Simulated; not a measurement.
# La on Zr(0001): the work function

The potential energy of an electron, averaged over planes parallel to the surface, for a clean slab of Zr(0001) and one with La on its upper face (PBE). Zero is each slab's Fermi level.

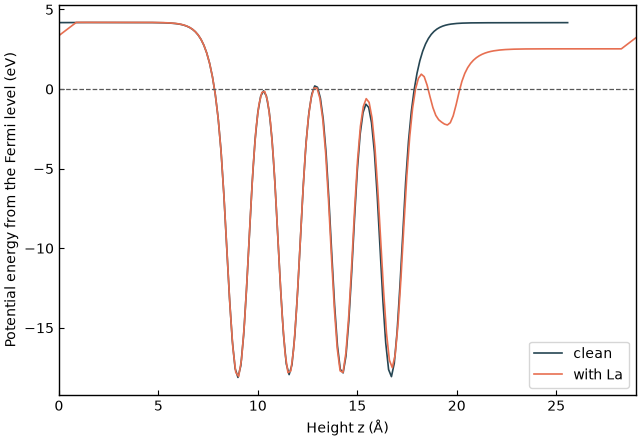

There is one La atom to 36.1 Å² of surface. La lowers the work function of the covered face from 4.17 to 2.53 eV; the bare lower face of the same slab stays at 4.19 eV. A drop means that the layer carries a dipole with its positive end outwards, of 0.33 e Å for each adsorbate. The slopes at the cell's edges are the counter-step of the dipole correction.

Unless a measurement is named, the values are calculated.

Run times and hardware (PBE, cutoff 420 eV), all on 4 threads of Arm Neoverse V1, shared host:

| run | formula | atoms | k-mesh | wall time |
| --- | --- | --- | --- | --- |
| relaxation of atoms | Zr | 4 | 12×12×1 | 13 s |
| relaxation of atoms and DOS | LaZr16 | 17 | 6×6×1 | 5.6 min |
